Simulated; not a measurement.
## C3H7FSSi: geometry relaxation (part 1 of 2)

System: C3H7FSSi.
Method: RKS r2SCAN-D4/6-31G*.

It belongs to a series of runs on one base structure; here: end point B relaxed. Figures and captions count atoms from 1; the log counts them from 0 in places.

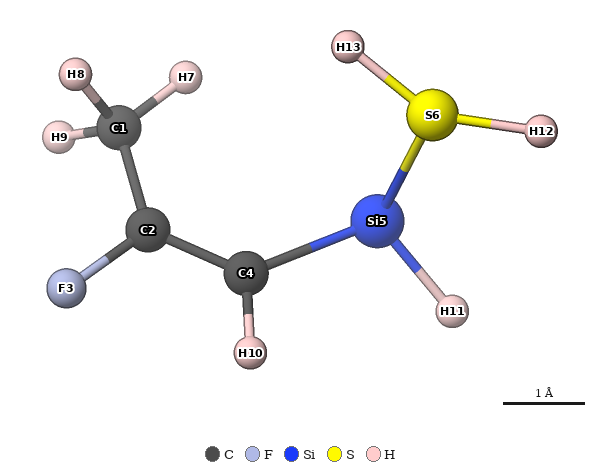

The structure as given in the input (ball-and-stick view, seen at a tilt; atoms are numbered from 1 in the order of the input). Bond lengths as drawn: C–C 1.35 to 1.43 Å, C–F 1.33 Å, C–H 1.06 to 1.16 Å, C–Si 1.86 Å, H–S 1.35 to 1.38 Å, H–Si 1.47 Å and S–Si 2.14 Å.

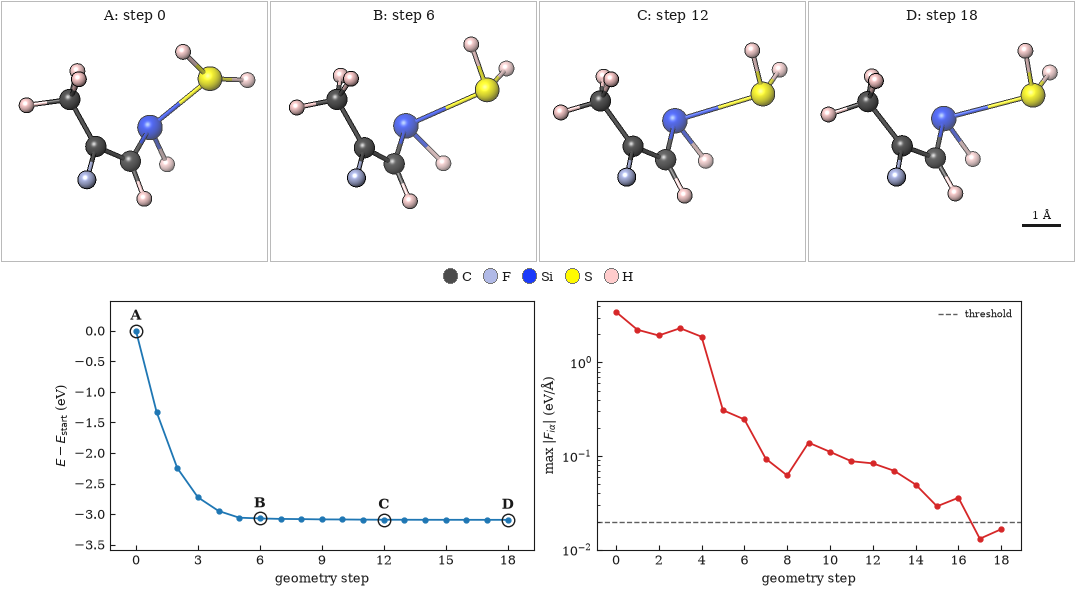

Frames of the relaxation (ball-and-stick view, seen at a tilt) above the curves, on which the letters mark them (the first geometry is step 0 here and step 1 in the log).

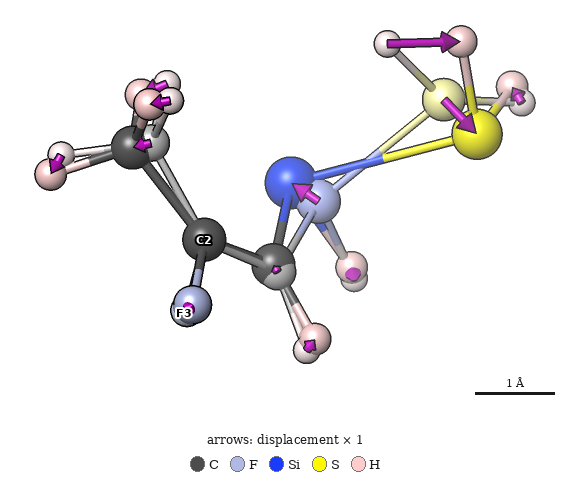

Start (faint) and end (solid) with the displacements as pink arrows, at true length (ball-and-stick view, seen at a tilt). The two geometries are laid on each other by the best rigid fit. After 18 geometry steps the energy has fallen by 3.093 eV. Largest force component: 3.5 eV/Å at the start, 0.017 eV/Å at the end. The atom that moves furthest after the best rigid fit is H13 (0.96 Å). Largest moves by element: H 0.96 Å, S 0.61 Å, Si 0.42 Å, C 0.24 Å, F 0.15 Å. Among the contacts that change: Si5–S6 2.137 → 2.550 Å, Si5–H11 1.471 → 1.533 Å, C1–H9 1.156 → 1.098 Å, C1–C2 1.431 → 1.488 Å. Among the angles that change: H12–S6–H13 149.1° → 92.6°, S6–Si5–H11 111.3° → 81.4°, C4–Si5–S6 105.4° → 90.4°. (Atoms are counted from 1 in the order of the input.)

The input that produced these results follows, with the program's output.

**The input**
```yaml
crystal:
  periodic: [false, false, false]
  atoms:
    - { symbol: C, position_ang: [-0.6317, 1.3726, 0.8191] }
    - { symbol: C, position_ang: [0.1673, 0.2641, 1.2442] }
    - { symbol: F, position_ang: [0.6861, 0.3715, 2.4667] }
    - { symbol: C, position_ang: [0.5362, -0.8419, 0.5644] }
    - { symbol: Si, position_ang: [-0.0545, -1.397, -1.1066] }
    - { symbol: S, position_ang: [1.2555, -0.461, -2.5125] }
    - { symbol: H, position_ang: [-1.0534, 1.3103, -0.1992] }
    - { symbol: H, position_ang: [-0.0526, 2.3566, 0.8294] }
    - { symbol: H, position_ang: [-1.5203, 1.5486, 1.5366] }
    - { symbol: H, position_ang: [1.1079, -1.5756, 1.0804] }
    - { symbol: H, position_ang: [0.0288, -2.8627, -1.1926] }
    - { symbol: H, position_ang: [1.5799, -1.37259, -3.49645] }
    - { symbol: H, position_ang: [0.973, 0.8153, -2.157] }
basis:
  gaussian: { orbitals: "6-31G*" }
hamiltonian:
  xc: r2scan
  dispersion: d4
relax:
  f_tol: 0.02
  max_steps: 50
```

Command:
```bash
dft run input.yaml --threads 2 --pin off --max-ram 3072MiB --backend cpu --events-out ev --progress --plain --runs-dir out
```

**Log**
```
The last accepted step is kept in [file] (removed where the run ends without a failure and the disk answers)
Engine: dft, x86_64-unknown-linux-gnu
Functional definition: r2SCAN
  parameter k0 = 0.174
  parameter k1 = 0.065
  parameter a1 = 4.9479
  exchange = r2scan_x(k0 = k0, k1 = k1, a1 = a1)
  correlation = r2scan_c
1349 factors; their error is unknown
mean field evaluation 1: about -24635.2728 eV, gradient 5.7e1 eV
mean field evaluation 2: about -24603.6822 eV, gradient 1.0e2 eV
mean field evaluation 4: about -24634.6898 eV, gradient 3.5e1 eV
mean field evaluation 8: about -24635.1430 eV, gradient 3.3e1 eV
mean field evaluation 16: about -24644.1491 eV, gradient 7.4e-4 eV
mean field -24644.14905750 eV, -905.6557734591 hartree, gradient 1.5e-5 eV, S^2 0.000000; 1 other end points of the search recorded, 0 dependent functions left out
the calculation of the forces begins
reference -24644.14906693 eV, -905.6557738055 hartree; 32, 32 occupied and 80, 80 virtual orbitals, 1349 factors
relax step   1: F+E_penalty+E_count = -24644.23593436 eV  Δ(F+E_penalty+E_count) = +0.000e0 eV  max|allowed force component| = 3.471e0 eV/Å  Δτ_max = 0.0000 Å  (99 SCF iters, accepted)
these checks for a lower state are left out or cut short: starts, cluster_reference, orbital_swaps, neighbouring_geometries, increment
1349 factors; their error is unknown
mean field evaluation 32: about -24645.4775 eV, gradient 3.9e-1 eV
mean field -24645.47777941 eV, -905.7046030886 hartree, gradient 9.9e-6 eV, S^2 0.000000; 1 other end points of the search recorded, 0 dependent functions left out
[... from here on the field's lines of each further geometry are left out, up to the last ...]
relax step   2: F+E_penalty+E_count = -24645.56481920 eV  Δ(F+E_penalty+E_count) = -1.329e0 eV  max|allowed force component| = 2.237e0 eV/Å  Δτ_max = 0.1948 Å  (64 SCF iters, accepted)
relax step   3: F+E_penalty+E_count = -24646.48140711 eV  Δ(F+E_penalty+E_count) = -9.166e-1 eV  max|allowed force component| = 1.941e0 eV/Å  Δτ_max = 0.1953 Å  (36 SCF iters, accepted)
relax step   4: F+E_penalty+E_count = -24646.96047109 eV  Δ(F+E_penalty+E_count) = -4.791e-1 eV  max|allowed force component| = 2.321e0 eV/Å  Δτ_max = 0.1968 Å  (31 SCF iters, accepted)
relax step   5: F+E_penalty+E_count = -24647.18393309 eV  Δ(F+E_penalty+E_count) = -2.235e-1 eV  max|allowed force component| = 1.883e0 eV/Å  Δτ_max = 0.1905 Å  (30 SCF iters, accepted)
relax step   6: F+E_penalty+E_count = -24647.29407709 eV  Δ(F+E_penalty+E_count) = -1.101e-1 eV  max|allowed force component| = 3.093e-1 eV/Å  Δτ_max = 0.1111 Å  (29 SCF iters, accepted)
relax step   7: F+E_penalty+E_count = -24647.30606295 eV  Δ(F+E_penalty+E_count) = -1.199e-2 eV  max|allowed force component| = 2.464e-1 eV/Å  Δτ_max = 0.0423 Å  (31 SCF iters, accepted)
relax step   8: F+E_penalty+E_count = -24647.31402454 eV  Δ(F+E_penalty+E_count) = -7.962e-3 eV  max|allowed force component| = 9.384e-2 eV/Å  Δτ_max = 0.0539 Å  (31 SCF iters, accepted)
relax step   9: F+E_penalty+E_count = -24647.31719884 eV  Δ(F+E_penalty+E_count) = -3.174e-3 eV  max|allowed force component| = 6.216e-2 eV/Å  Δτ_max = 0.0438 Å  (30 SCF iters, accepted)
relax step  10: F+E_penalty+E_count = -24647.32189391 eV  Δ(F+E_penalty+E_count) = -4.695e-3 eV  max|allowed force component| = 1.392e-1 eV/Å  Δτ_max = 0.1737 Å  (29 SCF iters, accepted)
relax step  11: F+E_penalty+E_count = -24647.32331642 eV  Δ(F+E_penalty+E_count) = -1.423e-3 eV  max|allowed force component| = 1.112e-1 eV/Å  Δτ_max = 0.0275 Å  (32 SCF iters, accepted)
relax step  12: F+E_penalty+E_count = -24647.32606856 eV  Δ(F+E_penalty+E_count) = -2.752e-3 eV  max|allowed force component| = 8.818e-2 eV/Å  Δτ_max = 0.0581 Å  (31 SCF iters, accepted)
relax step  13: F+E_penalty+E_count = -24647.32738935 eV  Δ(F+E_penalty+E_count) = -1.321e-3 eV  max|allowed force component| = 8.368e-2 eV/Å  Δτ_max = 0.0563 Å  (30 SCF iters, accepted)
relax step  14: F+E_penalty+E_count = -24647.32783308 eV  Δ(F+E_penalty+E_count) = -4.437e-4 eV  max|allowed force component| = 6.971e-2 eV/Å  Δτ_max = 0.0670 Å  (30 SCF iters, accepted)
relax step  15: F+E_penalty+E_count = -24647.32845229 eV  Δ(F+E_penalty+E_count) = -6.192e-4 eV  max|allowed force component| = 4.976e-2 eV/Å  Δτ_max = 0.0116 Å  (31 SCF iters, accepted)
relax step  16: F+E_penalty+E_count = -24647.32880827 eV  Δ(F+E_penalty+E_count) = -3.560e-4 eV  max|allowed force component| = 2.911e-2 eV/Å  Δτ_max = 0.0238 Å  (31 SCF iters, accepted)
relax step  17: F+E_penalty+E_count = -24647.32898266 eV  Δ(F+E_penalty+E_count) = -1.744e-4 eV  max|allowed force component| = 3.594e-2 eV/Å  Δτ_max = 0.0124 Å  (31 SCF iters, accepted)
relax step  18: F+E_penalty+E_count = -24647.32910561 eV  Δ(F+E_penalty+E_count) = -1.229e-4 eV  max|allowed force component| = 1.312e-2 eV/Å  Δτ_max = 0.0166 Å  (32 SCF iters, accepted)
the calculation of the forces begins
reference -24647.24497273 eV, -905.7695462452 hartree; 32, 32 occupied and 80, 80 virtual orbitals, 1349 factors
relax step  19: F+E_penalty+E_count = -24647.32910623 eV  Δ(F+E_penalty+E_count) = -6.160e-7 eV  max|allowed force component| = 1.659e-2 eV/Å  Δτ_max = 0.0256 Å  (32 SCF iters, accepted)
1349 factors; their error is unknown
mean field evaluation 192: about -24647.2450 eV, gradient 2.3e-5 eV
mean field -24647.24496317 eV, -905.7695458940 hartree, gradient 2.3e-5 eV, S^2 0.000000; 1 other end points of the search recorded, 0 dependent functions left out
the calculation of the forces begins
reference -24647.24497273 eV, -905.7695462452 hartree; 32, 32 occupied and 80, 80 virtual orbitals, 1349 factors
Total energy: -24647.32911578 eV, -905.7726384453 hartree
Atom 0 at    -0.809347     1.389428     0.994649 Å, force    -0.009430     0.016594     0.013913 eV/Å
Atom 1 at     0.163134     0.292192     1.248929 Å, force    -0.000507    -0.009269     0.000242 eV/Å
Atom 2 at     0.801034     0.492216     2.435341 Å, force    -0.002311     0.004948     0.001316 eV/Å
Atom 3 at     0.463329    -0.792460     0.514501 Å, force    -0.002598    -0.016392    -0.013251 eV/Å
Atom 4 at    -0.423707    -1.200044    -1.111338 Å, force     0.001407     0.016401     0.008288 eV/Å
Atom 5 at     1.735758    -0.806257    -2.408102 Å, force     0.005894    -0.007852    -0.011554 eV/Å
Atom 6 at    -1.333609     1.238716     0.046668 Å, force     0.005212    -0.000121     0.001237 eV/Å
Atom 7 at    -0.290227     2.357319     0.978673 Å, force    -0.006634    -0.007478    -0.001590 eV/Å
Atom 8 at    -1.544798     1.433324     1.809109 Å, force     0.009030     0.002908    -0.006215 eV/Å
Atom 9 at     1.217208    -1.446277     0.959488 Å, force     0.001346     0.004937     0.005220 eV/Å
Atom 10 at     0.069676    -2.649598    -1.182978 Å, force     0.006414     0.002005    -0.007235 eV/Å
Atom 11 at     1.370248    -1.263504    -3.624665 Å, force     0.005049     0.002871     0.005355 eV/Å
Atom 12 at     1.603500     0.483155    -2.783824 Å, force    -0.012870    -0.009553     0.004274 eV/Å
Dipole moment:     0.336773     0.346335    -0.567892 e Å
```

**Trajectory as extended XYZ (Å, eV, eV/Å), 19 frames, from step=1 to step=19**
```
13
Properties=species:S:1:pos:R:3:forces:R:3 step=1 energy=-24644.23593
C    -0.6317    1.3726    0.8191   -1.7477   3.1861   0.3238
C     0.1673    0.2641    1.2442    1.3227  -2.2770  -0.9578
F     0.6861    0.3715    2.4667   -0.0358   0.6537   1.2714
C     0.5362   -0.8419    0.5644   -0.6958   0.5995  -0.8057
Si   -0.0545   -1.3970   -1.1066   -2.9408  -0.1751   0.7578
S     1.2555   -0.4610   -2.5125    3.4712  -0.4213   0.9392
H    -1.0534    1.3103   -0.1992    0.1603  -0.5270   0.2788
H    -0.0526    2.3566    0.8294   -0.4531  -1.0424   0.1951
H    -1.5203    1.5486    1.5366    1.1923  -0.2570  -0.8893
H     1.1079   -1.5756    1.0804    0.7414  -0.4469   0.7404
H     0.0288   -2.8627   -1.1926    0.8681  -0.5111  -0.3277
H     1.5799   -1.3726   -3.4964   -1.1941  -0.1471  -0.7749
H     0.9730    0.8153   -2.1570   -0.6887   1.3655  -0.7513
13
Properties=species:S:1:pos:R:3:forces:R:3 step=2 energy=-24645.56482
C    -0.6377    1.3944    0.8197   -0.7964   1.5336   0.1496
C     0.1850    0.2609    1.2315    0.5068  -1.2750  -0.4366
F     0.6700    0.3793    2.4823   -0.0096   0.4318   0.5604
C     0.5227   -0.8499    0.5511   -0.1399   0.0004  -0.1604
Si   -0.1493   -1.3931   -1.1039   -2.1036   0.1504   0.0299
S     1.4220   -0.4680   -2.4116    2.2365  -0.5991   1.0820
H    -1.0527    1.2933   -0.1933    0.0868  -0.3046   0.1278
H    -0.0579    2.3482    0.8382   -0.1951  -0.4584   0.0939
H    -1.4997    1.5487    1.5224    0.5899  -0.1503  -0.3882
H     1.1229   -1.5777    1.0826    0.3217  -0.0075   0.3326
H     0.0856   -2.8668   -1.2198    0.8061  -0.1699  -0.0766
H     1.4760   -1.3773   -3.5062   -1.1254   1.1588  -0.0142
H     0.9352    0.8363   -2.2166   -0.1779  -0.3102  -1.3001
13
Properties=species:S:1:pos:R:3:forces:R:3 step=3 energy=-24646.48141
C    -0.6448    1.4105    0.8217   -0.0775   0.0630  -0.1184
C     0.1862    0.2447    1.2257    0.0244  -0.1787  -0.0693
F     0.6682    0.3948    2.4883    0.0154   0.1905   0.0586
C     0.5056   -0.8657    0.5430    0.1059  -0.4154   0.1926
Si   -0.2678   -1.3812   -1.0992   -1.2720  -0.1145   0.0640
S     1.5641   -0.5166   -2.2868   -0.0320   0.1061  -0.8594
H    -1.0520    1.2778   -0.1880    0.0076  -0.1104   0.0511
H    -0.0596    2.3381    0.8440    0.0755   0.0135   0.0528
H    -1.4834    1.5467    1.5150   -0.0073  -0.0142   0.0694
H     1.1383   -1.5745    1.0872    0.0210   0.1541   0.0597
H     0.1501   -2.8537   -1.2197    0.4721   0.2527   0.1283
H     1.3881   -1.2912   -3.5286   -0.2003   1.9409   1.3321
H     0.9292    0.7984   -2.3262    0.8671  -1.8875  -0.9617
13
Properties=species:S:1:pos:R:3:forces:R:3 step=4 energy=-24646.96047
C    -0.6481    1.4069    0.8220    0.0657  -0.2778  -0.0970
C     0.1812    0.2323    1.2303   -0.1618   0.0668   0.1099
F     0.6762    0.4137    2.4884    0.0924   0.0888  -0.1264
C     0.4674   -0.8980    0.5637    0.0432  -0.1712   0.2195
Si   -0.3871   -1.3849   -1.0628   -0.0281  -0.3176   0.0473
S     1.6224   -0.5676   -2.2187   -1.3621   0.8740  -2.3211
H    -1.0587    1.2563   -0.1824   -0.0043   0.0110   0.0251
H    -0.0516    2.3248    0.8428    0.0859   0.0573  -0.0083
H    -1.4768    1.5476    1.5203   -0.1120   0.0188   0.1313
H     1.1414   -1.5783    1.0994   -0.1431   0.0645  -0.0463
H     0.2210   -2.8103   -1.1906   -0.0154   0.3471   0.1308
H     1.3417   -1.1309   -3.5425    0.4442   1.0743   1.7962
H     0.9932    0.7165   -2.4934    1.0956  -1.8359   0.1390
13
Properties=species:S:1:pos:R:3:forces:R:3 step=5 energy=-24647.18393
C    -0.6575    1.3920    0.8351   -0.0410  -0.0748   0.0241
C     0.1454    0.2144    1.2730    0.1888   0.1621  -0.0137
F     0.7059    0.4523    2.4956   -0.1168  -0.0693  -0.1094
C     0.4095   -0.9370    0.6323    0.0431  -0.0654   0.0346
Si   -0.3848   -1.3977   -1.0329   -0.1131  -0.1359   0.0631
S     1.6225   -0.5576   -2.2996   -0.9286   0.8377  -1.8833
H    -1.0911    1.2184   -0.1556   -0.0096   0.0109   0.0368
H    -0.0281    2.2929    0.8123   -0.0099  -0.0468  -0.0154
H    -1.4691    1.5861    1.5486    0.0089   0.0072   0.0159
H     1.0661   -1.6212    1.1785   -0.0426   0.0441  -0.0298
H     0.2884   -2.7783   -1.1529    0.0061   0.1584   0.0217
H     1.3228   -1.0442   -3.6021    0.3671   0.4250   1.4071
H     1.0923    0.7080   -2.6558    0.6477  -1.2531   0.4484
```

The r2SCAN-D4/6-31G* relaxation behind this (13 atoms in its input) took 89 s (wall time) on 2 threads of Intel Xeon Platinum 8259CL (Skylake/Cascade Lake), with a peak memory of 0.22 GiB. The host was shared, so the time is rough. The program was a development build.
